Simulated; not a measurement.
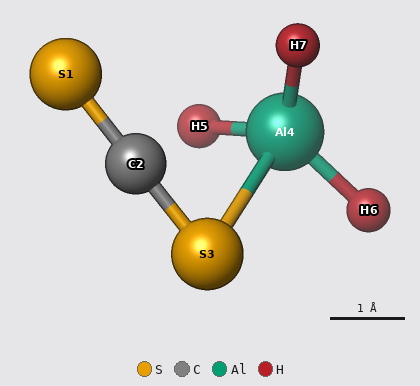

*The structure as given in the input (ball-and-stick view, seen at a tilt; atoms are numbered from 1 in the order of the input). Sticks mark near contacts.*

Bond lengths as drawn: Al–H 1.56 to 1.57 Å, Al–S 2.51 Å and C–S 1.54 to 1.56 Å.

Run report: CH₃AlS₂, single-point calculation

System: CH₃AlS₂.
Method: PBE/pcseg-1, RKS, dispersion D3(BJ).

The geometry comes from this level: GFN2-xTB.

### Input
```yaml
crystal:
  periodic: [false, false, false]
  atoms:
    - {symbol: S, position_ang: [1.206650, 0.024490, 2.175250]}
    - {symbol: C, position_ang: [0.042920, 0.641650, 1.371350]}
    - {symbol: S, position_ang: [-1.130800, 1.258790, 0.541900]}
    - {symbol: Al, position_ang: [-0.058160, -0.431820, -0.972960]}
    - {symbol: H, position_ang: [1.374680, 0.202500, -1.020660]}
    - {symbol: H, position_ang: [-1.138150, 0.000900, -2.017740]}
    - {symbol: H, position_ang: [-0.297150, -1.696490, -0.077140]}
basis:
  gaussian:
    orbitals: pcseg-1.json
hamiltonian:
  xc: {name: PBE}
  dispersion: d3bj
```

Run on 1 thread of Intel Xeon @ 2.70GHz, 189 GiB of memory available, shared host.

Launch command:
```bash
dft run molecule.yaml --threads 1 --pin off --max-ram 2610MiB --events-out events.jsonl --progress --plain --runs-dir runs
```

### What the program printed
```
Functional definition: PBE
  name "PBE"
  parameter kappa = 0.804
  parameter beta = 0.06672455060314922
  exchange = pbe_x(kappa = kappa, mu = beta*pi^2/3)
  correlation = pbe_c(beta = beta)
973 factors; their error is unknown
mean field evaluation 1: about -29330.8910 eV, gradient 4.6e1 eV
mean field evaluation 2: about -29308.3182 eV, gradient 9.4e1 eV
mean field evaluation 4: about -29336.1563 eV, gradient 1.3e1 eV
mean field evaluation 8: about -29336.8026 eV, gradient 1.8e-1 eV
mean field evaluation 16: about -29336.7829 eV, gradient 3.0e-5 eV
mean field -29336.78290241 eV, -1078.1068864779 hartree, gradient 3.0e-5 eV, S^2 0.000000; 0 other end points of the search recorded, 0 dependent functions left out
reference -29336.78294606 eV, -1078.1068880821 hartree; 27, 27 occupied and 56, 56 virtual orbitals, 973 factors
Total energy: -29336.99059841 eV, -1078.1145191650 hartree
```

### Key numbers

| quantity | value |
| --- | --- |
| outcome | converged |
| total energy | −1078.114519 hartree |
| SCF energy | −1078.106888 hartree |
| dispersion energy | −0.007631 hartree |
| basis functions | 83 |
| SCF solution under orbital rotations | stable |
| wall time | 2.1 s |
| peak memory | 0.12 GiB |
